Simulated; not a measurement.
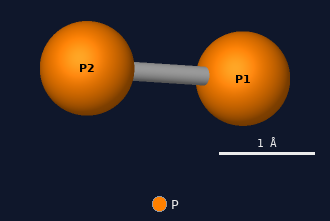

Fig. 1: The structure (ball-and-stick view, seen at a tilt; atoms are numbered from 1 in the order of the input). Bond lengths as drawn: P–P 1.96 Å.

**P2 (charge −1): single-point calculation**

The run: single-point calculation of P2, charge −1, multiplicity 2. Method and program: UHF-CCSD(T), frozen core/def2-TZVPPD.

The geometry comes from this level: PBE0-D4/def2-TZVPPD.

## The program's output
```
Engine: dft, x86_64-unknown-linux-gnu
Functional definition: HF
  exchange = exact_x
  correlation = 0
these checks for a lower state are left out or cut short: cluster_reference
567 factors; integrals over basis functions are off by at most 4.5e-4 eV
mean field evaluation 1: about -18543.3793 eV, gradient 8.8e0 eV
mean field evaluation 2: about -18543.3837 eV, gradient 8.8e0 eV
mean field evaluation 4: about -18544.1614 eV, gradient 1.4e0 eV
mean field evaluation 8: about -18544.1999 eV, gradient 3.1e-4 eV
mean field evaluation 16: about -18544.1999 eV, gradient 7.9e-5 eV
mean field evaluation 32: about -18544.3006 eV, gradient 1.9e-6 eV
mean field evaluation 64: about -18544.1999 eV, gradient 2.0e-6 eV
mean field -18544.30055945 eV, -681.4904757816 hartree, gradient 1.9e-6 eV, S^2 1.159580; 5 other end points of the search recorded, 0 dependent functions left out
10 core orbitals not correlated: weight in the atoms' cores, before any rotation towards them, 1.000 or more for the frozen orbitals, at most 0.000 for the correlated occupied ones
reference -18544.30055945 eV, -681.4904757816 hartree; 6, 5 occupied and 80, 81 virtual orbitals, 567 factors
second order -7.14460170 eV of doubles, -0.00000000 eV of singles
cycle   1  -7.56641804 eV  change   -4.2e-1 eV  update   1.1e-1
cycle   2  -7.92735346 eV  change   -3.6e-1 eV  update   5.2e-2
cycle   3  -8.05904699 eV  change   -1.3e-1 eV  update   4.3e-2
cycle   4  -8.13599397 eV  change   -7.7e-2 eV  update   2.8e-2
cycle   5  -8.15927457 eV  change   -2.3e-2 eV  update   1.1e-2
cycle   6  -8.16620644 eV  change   -6.9e-3 eV  update   3.4e-3
cycle   7  -8.16757873 eV  change   -1.4e-3 eV  update   1.1e-3
cycle   8  -8.16785476 eV  change   -2.8e-4 eV  update   5.1e-4
cycle   9  -8.16765228 eV  change    2.0e-4 eV  update   2.2e-4
cycle  10  -8.16775207 eV  change   -1.0e-4 eV  update   8.6e-5
cycle  11  -8.16776655 eV  change   -1.4e-5 eV  update   3.4e-5
cycle  12  -8.16776100 eV  change    5.6e-6 eV  update   1.3e-5
```

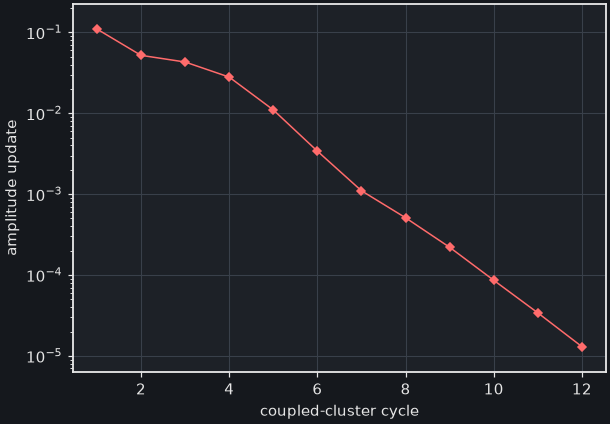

Fig. 2: Convergence of the coupled-cluster equations: amplitude update against the coupled-cluster cycle. The residual falls at every step.

```
perturbative correction -0.58003201 eV, -0.0213157832 hartree
Total energy: -18553.04835246 eV, -681.8119512451 hartree
Checks for a lower state left out: cluster_reference
```

This output came from the following input.

## The input
```yaml
crystal:
  periodic: [false, false, false]
  atoms:
    - { symbol: P, position_ang: [0.0, 0.0, -0.02197776] }
    - { symbol: P, position_ang: [0.0, 0.0, 1.94292776] }
magnetization:
  spin_polarized: true
  initial_magnetization: 1
total_charge: -1
basis:
  gaussian: { orbitals: def2-TZVPPD.json }
correlation:
  method: ccsd_t
scf:
  omitted_lower_state_checks: [cluster_reference]
```

Command:
```bash
dft run input.yaml --threads 2 --pin off --max-ram 5120MiB --backend cpu --events-out ev --progress --plain --runs-dir out
```

## Key numbers

| quantity | value |
| --- | --- |
| outcome | converged |
| total energy | −18553.0484 eV |
| mean-field energy | −18544.3006 eV |
| CCSD correlation | −8.1678 eV |
| (T) correction | −0.5800 eV |
| T1 diagnostic | 0.073 |
| ⟨S²⟩ | 1.160 |
| SCF solution under orbital rotations | stable |
| hardware | 2 threads of Intel Xeon @ 2.50GHz (Skylake/Cascade Lake), 12 GiB of memory available, shared host |
| wall time | 6.6 s (CPU time 12 s) |
| peak memory | 0.41 GiB |

## Remarks

⟨S²⟩ is 1.16 against 0.75 for a pure state: the solution is spin-contaminated.
